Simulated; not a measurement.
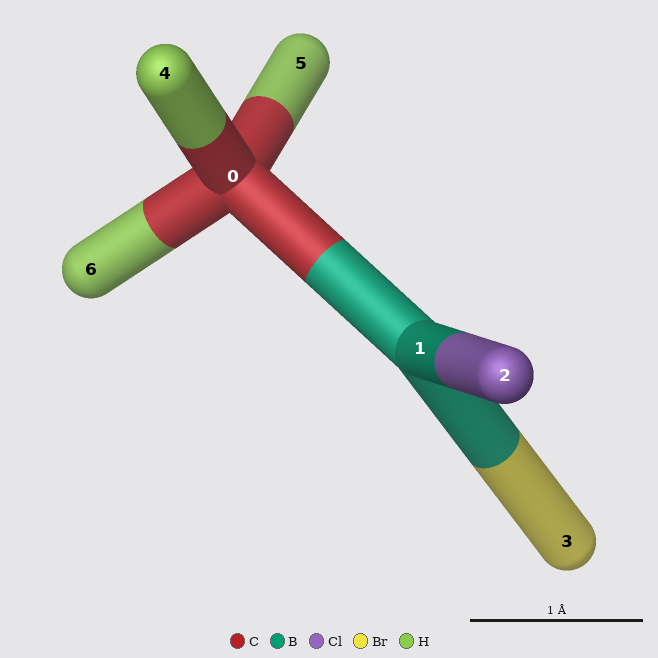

The structure as it stands in the input. Atoms are numbered from 0, in the order of the input.

Input file:

```yaml
crystal:
  periodic: [false, false, false]
  atoms:
    - {symbol: C, position_ang: [0.057195, 0.756525, 0.031676]}
    - {symbol: B, position_ang: [0.021775, -0.793729, 0.005813]}
    - {symbol: Cl, position_ang: [1.079503, -1.767775, 0.994133]}
    - {symbol: Br, position_ang: [-1.219544, -1.706075, -1.136922]}
    - {symbol: H, position_ang: [0.820127, 1.157452, 0.698746]}
    - {symbol: H, position_ang: [0.223301, 1.144427, -0.978340]}
    - {symbol: H, position_ang: [-0.921057, 1.141275, 0.339094]}
basis:
  gaussian: {orbitals: "6-31G*"}
hamiltonian: {xc: {name: BLYP}, dispersion: d3bjatm}
md: {timestep: 1 fs, n_steps: 30, ensemble: nve, temperature: 1500, initial_velocities: maxwell_boltzmann, seed: 204}
```

It was started with:

```sh
dft run in.yaml --threads 2 --pin off --events-out ev --progress --plain --max-ram 32768MiB --backend cpu
```

Output (its end):

```
mean field -84323.95222711 eV, -3098.8480875187 hartree, gradient 1.8e-5 eV, S^2 0.000000; 1 other end points of the search recorded, 0 dependent functions left out
the calculation of the forces begins
reference -84323.95250421 eV, -3098.8480977017 hartree; 33, 33 occupied and 57, 57 virtual orbitals, 1021 factors
md step    30: t =    30.00 fs  T =   896.8 K  F+E_penalty+E_count = -84324.32292874 eV  E_kin = 0.579612 eV  conserved = -84323.74331658 eV  (28 SCF iters, 5 dispersion substeps)
Total energy: -84324.32320583 eV, -3098.8617207352 hartree
Atom 0 at    -0.026676     0.771920    -0.060323 Å, force     0.396336    -1.958006     2.526309 eV/Å
Atom 1 at     0.115224    -0.855917     0.004743 Å, force    -0.863272     1.496014    -0.135871 eV/Å
Atom 2 at     1.137811    -1.798361     1.062780 Å, force     0.177285    -0.111800     0.026385 eV/Å
Atom 3 at    -1.238313    -1.682404    -1.151820 Å, force     0.122967    -0.566698    -0.063846 eV/Å
Atom 4 at     0.717223     1.265970     0.678018 Å, force    -0.751570    -0.138936    -1.806941 eV/Å
Atom 5 at    -0.114500     0.934750    -1.130769 Å, force     0.511980     1.138879    -0.229531 eV/Å
Atom 6 at    -1.045886     0.925165     0.386684 Å, force     0.406272     0.140548    -0.316505 eV/Å
Dipole moment:     0.057098     0.252983     0.067883 e Å
```

The calculation finished and met its thresholds.

Time and hardware: the run behind this (7 atoms in its input) took 59 s (wall time) on 2 threads (processor not recorded). The program was a development build.
